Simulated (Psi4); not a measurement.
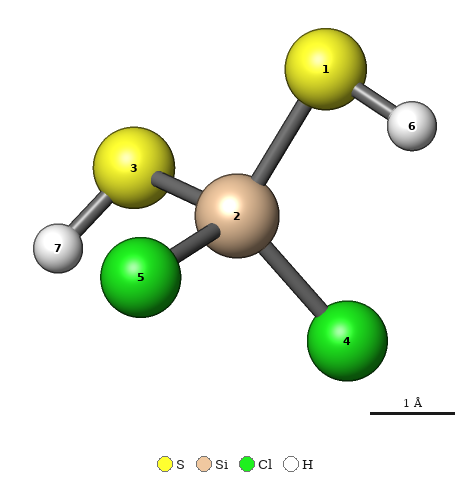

Figure 1. The structure as given in the input (ball-and-stick view, seen at a tilt; atoms are numbered from 1 in the order of the input). Bond lengths as drawn: Cl–Si 2.04 Å, H–S 1.34 Å and S–Si 2.11 Å.

Single-point calculation, with input and output: SiH2S2Cl2

The run: single-point calculation of SiH2S2Cl2, SMILES S[Si](S)(Cl)Cl. Method and program: CCSD(T)/def2-TZVPP, RHF (Psi4 1.11).

The geometry was optimised with PBE0/def2-TZVP.

### Input (job.in)
```
memory 4400 mb

molecule {
  0 1
  S     -2.72249063     1.21548318     2.40215560
  Si     0.05346980     0.02629365    -0.20389011
  S      2.31319485    -2.55049910     1.83704056
  Cl    -1.64414488    -1.53047407    -3.30675427
  Cl     2.24514392     2.91107396    -1.54843025
  H     -4.39752497     1.80175559     0.58393482
  H      4.35277437    -2.15690694     0.37396546
  units bohr
  symmetry c1
}

set {
  scf_type df
  num_frozen_docc 25
  cc_type df
}

energy('ccsd(t)/def2-TZVPP')
```

Run on 2 threads of AMD EPYC (Zen 3), 192 GiB of memory available, shared host.

Launched with:
```bash
psi4 -n 2 job.in job.out
```

### What the program printed
```
Psi4 1.11 release

    For method 'CCSD(T)', SCF Algorithm Type (re)set to DISK_DF.

   => Loading Basis Set <=

    Name: DEF2-TZVPP
    Role: ORBITAL
    Keyword: BASIS

         ---------------------------------------------------------
                                   SCF
                              RHF Reference
                        2 Threads,   4196 MiB Core
         ---------------------------------------------------------

  ==> Geometry <==

    Molecular point group: c1
    Full point group: C1

    Geometry (in Bohr), charge = 0, multiplicity = 1:

       Center              X                  Y                   Z               Mass
    ------------   -----------------  -----------------  -----------------  -----------------
         S           -2.779735883572     1.179037863584     2.640040027578    31.972071174400
         SI          -0.003775453572    -0.010151666416     0.033994317578    27.976926534650
         S            2.255949596428    -2.586944416416     2.074924987578    31.972071174400
         CL          -1.701390133572    -1.566919386416    -3.068869842422    34.968852682000
         CL           2.187898666428     2.874628643584    -1.310545822422    34.968852682000
         H           -4.454770223572     1.765310273584     0.821819247578     1.007825032230
         H            4.295529116428    -2.193352256416     0.611849887578     1.007825032230

  Running in c1 symmetry.

  Rotational constants: A =      0.04469  B =      0.04323  C =      0.04071 [cm^-1]
  Rotational constants: A =   1339.65868  B =   1295.95538  C =   1220.58115 [MHz]
  Nuclear repulsion =  523.488369276154003

  Charge       = 0
  Multiplicity = 1
  Electrons    = 82
  Nalpha       = 41
  Nbeta        = 41

  ==> Algorithm <==

  SCF Algorithm Type is DISK_DF.
  DIIS enabled.
  MOM disabled.
  Fractional occupation disabled.
  Guess Type is SAD.
  Energy threshold   = 1.00e-08
  Density threshold  = 1.00e-08
  Integral threshold = 1.00e-12

  ==> Primary Basis <==

  Basis Set: DEF2-TZVPP
    Blend: DEF2-TZVPP
    Number of shells: 82
    Number of basis functions: 238
    Number of Cartesian functions: 270
    Spherical Harmonics?: true
    Max angular momentum: 3

   => Loading Basis Set <=

    Name: (DEF2-TZVPP AUX)
    Role: JKFIT
    Keyword: DF_BASIS_SCF

  ==> Integral Setup <==

  ==> DiskDFJK: Density-Fitted J/K Matrices <==

    J tasked:                  Yes
    K tasked:                  Yes
    wK tasked:                  No
    Integrals threads:           2
    Memory [MiB]:             3147
    Algorithm:                Core
    Integral Cache:           SAVE
    Schwarz Cutoff:          1E-12
    Fitting Condition:       1E-10

   => Auxiliary Basis Set <=

  Basis Set: (DEF2-TZVPP AUX)
    Blend: DEF2-UNIVERSAL-JKFIT
    Number of shells: 202
    Number of basis functions: 676
    Number of Cartesian functions: 815
    Spherical Harmonics?: true
    Max angular momentum: 4

  Minimum eigenvalue in the overlap matrix is 2.5189395877E-03.
  Reciprocal condition number of the overlap matrix is 5.0143920115E-04.
    Using symmetric orthogonalization.

  ==> Pre-Iterations <==

  SCF Guess: Superposition of Atomic Densities via on-the-fly atomic UHF (no occupation information).

   -------------------------
    Irrep   Nso     Nmo
   -------------------------
     A        238     238
   -------------------------
    Total     238     238
   -------------------------

  ==> Iterations <==

                           Total Energy        Delta E     RMS |[F,P]|

   @DF-RHF iter SAD: -2004.24056907303225   -2.00424e+03   0.00000e+00
   @DF-RHF iter   1: -2004.31541397655224   -7.48449e-02   1.80622e-03 ADIIS/DIIS
   @DF-RHF iter   2: -2004.37989155878563   -6.44776e-02   7.39970e-04 ADIIS/DIIS
   @DF-RHF iter   3: -2004.39244582871947   -1.25543e-02   1.87649e-04 ADIIS/DIIS
   @DF-RHF iter   4: -2004.39409903013689   -1.65320e-03   7.30802e-05 DIIS
   @DF-RHF iter   5: -2004.39449043463992   -3.91405e-04   1.92764e-05 DIIS
   @DF-RHF iter   6: -2004.39451540440905   -2.49698e-05   4.77288e-06 DIIS
   @DF-RHF iter   7: -2004.39451673748590   -1.33308e-06   1.17817e-06 DIIS
   @DF-RHF iter   8: -2004.39451681370224   -7.62163e-08   2.64421e-07 DIIS
   @DF-RHF iter   9: -2004.39451681938658   -5.68434e-09   7.63511e-08 DIIS
   @DF-RHF iter  10: -2004.39451682000617   -6.19593e-10   2.43334e-08 DIIS
   @DF-RHF iter  11: -2004.39451682008826   -8.20819e-11   8.22263e-09 DIIS
  Energy and wave function converged.

  ==> Post-Iterations <==

    Orbital Energies [Eh]
    ---------------------

    Doubly Occupied:

       1A   -104.844699     2A   -104.844698     3A    -91.972484
       4A    -91.972484     5A    -68.900823     6A    -10.574732
       7A    -10.574726     8A     -8.979388     9A     -8.979384
      10A     -8.041317    11A     -8.041314    12A     -8.040266
      13A     -8.040266    14A     -8.040244    15A     -8.040244
      16A     -6.660589    17A     -6.660587    18A     -6.659972
      19A     -6.659967    20A     -6.659158    21A     -6.659156
      22A     -6.238309    23A     -4.345514    24A     -4.345268
      25A     -4.345263    26A     -1.138123    27A     -1.103248
      28A     -1.007443    29A     -0.981685    30A     -0.693941
      31A     -0.605775    32A     -0.576974    33A     -0.545367
      34A     -0.538404    35A     -0.526220    36A     -0.491888
      37A     -0.472743    38A     -0.470485    39A     -0.448011
      40A     -0.406589    41A     -0.401339

    Virtual:

      42A      0.107854    43A      0.129207    44A      0.133470
      45A      0.152502    46A      0.164567    47A      0.172092
      48A      0.250127    49A      0.261781    50A      0.266938
      51A      0.275913    52A      0.299535    53A      0.305730
      54A      0.309856    55A      0.327242    56A      0.347344
      57A      0.350221    58A      0.367082    59A      0.416577
      60A      0.437752    61A      0.449482    62A      0.449951
      63A      0.459888    64A      0.484855    65A      0.494550
      66A      0.496438    67A      0.506546    68A      0.517159
      69A      0.536466    70A      0.542776    71A      0.574663
      72A      0.587911    73A      0.627331    74A      0.656967
      75A      0.667220    76A      0.679770    77A      0.698328
      78A      0.702416    79A      0.733822    80A      0.748217
      81A      0.756226    82A      0.814071    83A      0.821610
      84A      0.840729    85A      0.847879    86A      0.865379
      87A      0.877687    88A      0.898677    89A      0.947932
      90A      0.966563    91A      0.988175    92A      0.996796
      93A      1.043891    94A      1.050103    95A      1.093934
      96A      1.117394    97A      1.171444    98A      1.214872
      99A      1.262411   100A      1.272427   101A      1.301202
     102A      1.366519   103A      1.387638   104A      1.399921
     105A      1.407401   106A      1.417625   107A      1.449074
     108A      1.458575   109A      1.482107   110A      1.484139
     111A      1.510343   112A      1.523447   113A      1.725563
     114A      1.727133   115A      1.741215   116A      1.776104
     117A      1.790370   118A      1.796642   119A      1.840430
     120A      1.842373   121A      1.851579   122A      1.857011
     123A      1.890761   124A      1.941511   125A      1.953355
     126A      1.965195   127A      2.012606   128A      2.028512
     129A      2.045063   130A      2.052093   131A      2.074141
     132A      2.081606   133A      2.089746   134A      2.096500
     135A      2.117018   136A      2.140281   137A      2.146510
     138A      2.151903   139A      2.158205   140A      2.182931
     141A      2.196516   142A      2.208870   143A      2.218080
     144A      2.236758   145A      2.243154   146A      2.262672
     147A      2.300427   148A      2.320300   149A      2.361872
     150A      2.389742   151A      2.392501   152A      2.400602
     153A      2.401351   154A      2.442364   155A      2.477028
     156A      2.524938   157A      2.540524   158A      2.547980
     159A      2.590868   160A      2.600440   161A      2.611996
     162A      2.617753   163A      2.648829   164A      2.679822
     165A      2.693339   166A      2.711200   167A      2.720574
     168A      2.756381   169A      2.809618   170A      2.819648
     171A      2.871337   172A      2.902339   173A      2.968115
     174A      3.011792   175A      3.037200   176A      3.210657
     177A      3.297960   178A      3.572650   179A      3.573012
     180A      3.584406   181A      3.609123   182A      3.938697
     183A      3.940330   184A      4.065572   185A      4.081834
     186A      4.261722   187A      4.265663   188A      4.290606
     189A      4.304187   190A      4.347458   191A      4.351043
     192A      4.789054   193A      4.847699   194A      4.888165
     195A      4.931686   196A      5.210470   197A      5.214844
     198A      5.294261   199A      6.811553   200A      6.856772
     201A      6.860645   202A      7.299182   203A      7.310464
     204A      7.313329   205A      7.322228   206A      7.335289
     207A      7.337469   208A      7.391504   209A      7.397212
     210A      7.781111   211A      7.795150   212A      8.650158
     213A      8.665198   214A      8.669536   215A      8.670695
     216A      8.743687   217A      8.775291   218A      8.783550
     219A      8.787901   220A      8.799630   221A      8.817304
     222A      9.576122   223A      9.589141   224A      9.763547
     225A      9.929148   226A     10.003193   227A     10.009505
     228A     11.312607   229A     11.507251   230A     11.527257
     231A     11.539717   232A     11.555697   233A     11.983619
     234A     12.184711   235A     20.508935   236A     20.552323
     237A     25.724501   238A     25.839441

    Final Occupation by Irrep:
              A
    DOCC [    41 ]
    NA   [    41 ]
    NB   [    41 ]

  @DF-RHF Final Energy: -2004.39451682008826

   => Energetics <=

    Nuclear Repulsion Energy =            523.4883692761540033
    One-Electron Energy =               -3816.7076046197043979
    Two-Electron Energy =                1288.8247185234620247
    Total Energy =                      -2004.3945168200882563

Computation Completed

Properties will be evaluated at   0.000000,   0.000000,   0.000000 [a0]

Properties computed using the SCF density matrix

 Multipole Moments:

 ------------------------------------------------------------------------------------
     Multipole            Electronic (a.u.)      Nuclear  (a.u.)        Total (a.u.)
 ------------------------------------------------------------------------------------

 L = 1.  Multiply by 2.5417464519 to convert [e a0] to [Debye]
 Dipole X            :          0.3329345           -0.3220330            0.0109016
 Dipole Y            :          0.8949082           -0.8656128            0.0292954
 Dipole Z            :         -2.9970461            2.8989635           -0.0980825
 Magnitude           :                                                    0.1029429

 ------------------------------------------------------------------------------------

	total time  =          6 seconds =       0.10 minutes
  Constructing Basis Sets for FNOCC...

   => Loading Basis Set <=

    Name: (DEF2-TZVPP AUX)
    Role: JKFIT
    Keyword: DF_BASIS_SCF

   => Loading Basis Set <=

    Name: (DEF2-TZVPP AUX)
    Role: RIFIT
    Keyword: DF_BASIS_CC

        *******************************************************
        *                                                     *
        *                       DF-CCSD                       *
        *                 Density-fitted CCSD                 *
        *                                                     *
        *                                                     *
        *******************************************************

  ==> 3-index integrals <==

 => Primary Basis Set <=

  Basis Set: DEF2-TZVPP
    Blend: DEF2-TZVPP
    Number of shells: 82
    Number of basis functions: 238
    Number of Cartesian functions: 270
    Spherical Harmonics?: true
    Max angular momentum: 3

 => Auxiliary Basis Set <=

  Basis Set: (DEF2-TZVPP AUX)
    Blend: DEF2-TZVPP-RI
    Number of shells: 185
    Number of basis functions: 675
    Number of Cartesian functions: 855
    Spherical Harmonics?: true
    Max angular momentum: 4

  DFTensor Memory: Qso construction needs 0.573 GiB; user supplied 3.893 GiB.
    Number of auxiliary functions:         675

  ==> Memory <==

        Total memory available:              4.098 [GiB]
        CCSD memory requirements:            0.726 [GiB]
            3-index integrals:               0.213 [GiB]
            CCSD intermediates:              0.513 [GiB]
        (T) algorithm:                       0.154 [GiB] (low-memory)

  ==> Input parameters <==

        Freeze core orbitals?                 yes
        Use frozen natural orbitals?           no
        r_convergence:                  1.000e-07
        e_convergence:                  1.000e-06
        Number of DIIS vectors:                 8
        Number of frozen core orbitals:        25
        Number of active occupied orbitals:    16
        Number of active virtual orbitals:    197
        Number of frozen virtual orbitals:      0

  Begin singles and doubles coupled cluster iterations

   Iter  DIIS          Energy       d(Energy)          |d(T)|     time
      0   0 1   -0.8470160751   -0.8470160751    0.4967784661        3
      1   1 1   -0.8896114042   -0.0425953291    0.0854692171       43
      2   2 1   -0.9087167955   -0.0191053913    0.0264637421       42
      3   3 1   -0.9137163636   -0.0049995681    0.0104640648       43
      4   4 1   -0.9134652683    0.0002510953    0.0023236659       56
      5   5 1   -0.9134805656   -0.0000152973    0.0008036766       49
      6   6 1   -0.9134758152    0.0000047504    0.0002376342       41
      7   7 1   -0.9134719998    0.0000038154    0.0000864905       41
      8   8 1   -0.9134728713   -0.0000008716    0.0000268047       41
      9   8 2   -0.9134731290   -0.0000002577    0.0000085680       42
     10   8 3   -0.9134727579    0.0000003711    0.0000032092       41
     11   8 4   -0.9134728508   -0.0000000928    0.0000011744       44
     12   8 5   -0.9134728348    0.0000000159    0.0000003911       43
     13   8 6   -0.9134728526   -0.0000000178    0.0000001472       46
     14   8 7   -0.9134728557   -0.0000000031    0.0000000462       43

  CCSD iterations converged!

        T1 diagnostic:                        0.010346027884
        D1 diagnostic:                        0.025407438570

        OS MP2 correlation energy:           -0.635509065142
        SS MP2 correlation energy:           -0.211507009934
        MP2 correlation energy:              -0.847016075076
      * MP2 total energy:                 -2005.241532895164

        OS CCSD correlation energy:          -0.714483513097
        SS CCSD correlation energy:          -0.198989342616
        CCSD correlation energy:             -0.913472855714
      * CCSD total energy:                -2005.307989675802

  Total time for CCSD iterations:    1654.76 s (user)
                                       44.47 s (system)
                                         621 s (total)

  Time per iteration:                 118.20 s (user)
                                        3.18 s (system)
                                       44.36 s (total)

	total time  =        629 seconds =      10.48 minutes

        *******************************************************
        *                                                     *
        *                      CCSD(T)                        *
        *                                                     *
        *******************************************************

        Using low-memory algorithm.

        num_threads:                      2
        available memory:        4196.17 mb
        memory requirements:      158.09 mb

        Number of abc combinations: 1293699

        Computing (T) correction...

        % complete  total time
              10.0        82 s
              20.0       161 s
              30.0       232 s
              40.0       304 s
              50.0       377 s
              60.0       452 s
              70.0       520 s
              80.0       587 s
              90.0       657 s

        (T) energy                            -0.043053637515

        CCSD(T) correlation energy            -0.956526493229
      * CCSD(T) total energy               -2005.351043313317

	total time  =        728 seconds =      12.13 minutes

	total time  =        728 seconds =      12.13 minutes

    Psi4 run time: 0:22:49.92
```

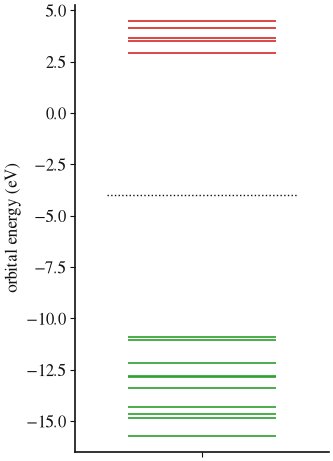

Figure 2. Orbital energies near the frontier (SCF reference); the dotted line parts filled from empty levels, and levels within 0.02 eV of each other stand side by side. Highest filled −10.92 eV, lowest empty 2.93 eV, 13.85 eV apart.

### Key numbers

```csv
quantity,value
outcome,converged
total energy,−2005.351043 hartree
SCF energy,−2004.394517 hartree
MP2 energy,−2005.241533 hartree
CCSD energy,−2005.307990 hartree
correlation energy,−0.956526 hartree
(T) correction,−0.043054 hartree
basis functions,238
T1 diagnostic,0.010
HOMO of the SCF reference,−10.92 eV
LUMO of the SCF reference,2.93 eV
wall time,23 min (CPU time 77 min)
peak memory,0.85 GiB
```
